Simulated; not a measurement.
System: a (100) slab cut from AcC (Fm-3m), ended by AcC planes, 8 atoms in the cell.

```yaml
crystal:
  lattice:
    - [3.98746, 0.00000, 0.00000]
    - [0.00000, 3.98746, 0.00000]
    - [0.00000, 0.00000, 23.45868]
  atoms:
    - { symbol: Ac, position: [0.00000, 0.00000, 0.31971] }
    - { symbol: C, position: [0.50000, 0.50000, 0.31971] }
    - { symbol: Ac, position: [0.50000, 0.50000, 0.43990] }
    - { symbol: C, position: [0.00000, 0.00000, 0.43990] }
    - { symbol: Ac, position: [0.00000, 0.00000, 0.56010] }
    - { symbol: C, position: [0.50000, 0.50000, 0.56010] }
    - { symbol: Ac, position: [0.50000, 0.50000, 0.68029] }
    - { symbol: C, position: [0.00000, 0.00000, 0.68029] }
```

Method: DFT LDA, scalar-relativistic, plane waves, PAW, no spin polarisation, 9×9×1 k mesh, Gaussian smearing of 0.1 eV.

What does the potential across the slab give for the work function?

The work function is 3.67 eV, the same on both faces. The two vacuum levels agree, so the slab has no net dipole along its normal. The outermost atoms are 8.5 Å apart, which leaves 15.0 Å of vacuum in a cell 23.5 Å high.

The atoms aren't at rest in this cell (largest force 0.7 eV/Å), so the relaxed material can differ. Spin-orbit coupling is left out, which matters for Ac.

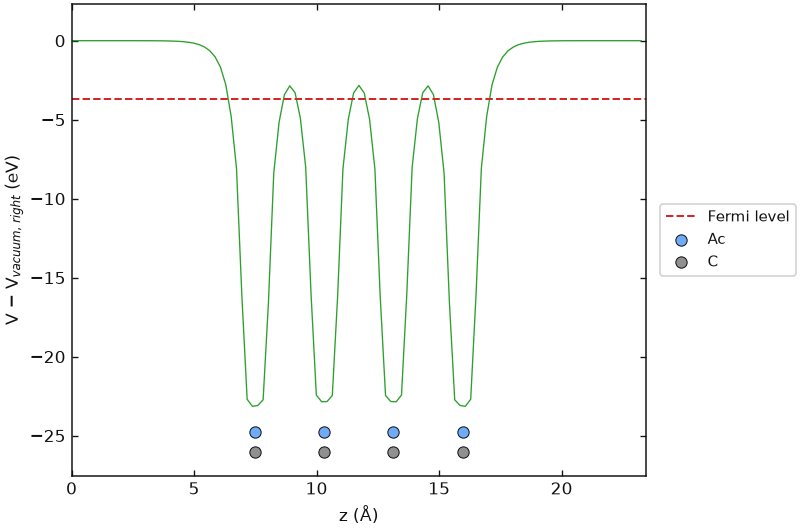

Plane-averaged electrostatic potential energy of an electron across the slab; circles at the bottom mark the heights of the atoms.

Cost: the LDA single point behind this (8 atoms in its input) took 46 s of wall time on 2 threads of Arm Neoverse V2, with a peak memory of 1.4 GiB. Command: `dft run input.yaml --threads 2 --pin off --max-ram 4096MiB --backend cpu --events-out ev --progress --plain --runs-dir out`. The host was shared, so the time is rough. The program was a development build.
